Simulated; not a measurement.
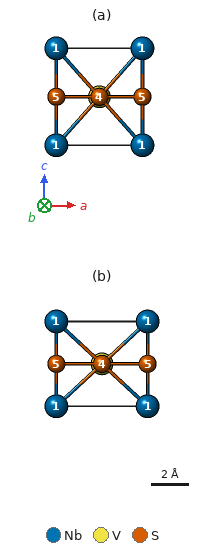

The structure of a crystal of NbVS3 (a generated structure, set up in P4/mmm) (coarse preliminary run) before (top) and after (bottom) a relaxation, at one scale.

A ball-and-stick model of the cell of the calculation, seen along the b axis.

Method: DFT PBE, scalar-relativistic, plane waves, PAW. Set-up: plane-wave cutoff 420 eV; k-point mesh 4 × 4 × 4; occupations gaussian; smearing width 0.1 eV; collinear spin; cell and atoms relaxed; force threshold 0.04 eV/Å; at most 70 steps.

**What changed between the two?**

Over 5 accepted moves (7 points after the start) the energy falls by 136 meV per atom. All forces vanish by symmetry, so only the cell relaxes. The pressure goes from 1.93 to 0.03 GPa. The line search rejected the trial step at point 4 of the run. At 1 point the geometry stayed and the basis and grid were re-selected for the new cell (energy shift of 0.2 meV per atom at most each time). No atom moves by more than 0.005 Å relative to the cell. The volume changes by −1.7 %, with a = b 4.669 → 4.949 Å (+6.0 %), c 5.256 → 4.597 Å (−12.5 %). Some distances before and after: Nb–S 2.628 → 2.299 Å, S–S 2.335 → 2.475 Å, S–V 2.335 → 2.475 Å, Nb–S 3.515 → 3.378 Å. The space group stays P4/mmm (No. 123).

Time and hardware: the PBE cell relaxation behind this (5 atoms in its input) took 29 s of wall time on one thread of AMD EPYC 9R45 (Zen 5), with a peak memory of 0.48 GiB. The command was `dft run input.yaml --threads 1 --pin off --max-ram 2560MiB --backend cpu --events-out ev --progress --plain --runs-dir out`. The host was shared, so the time is rough. The program was a development build.
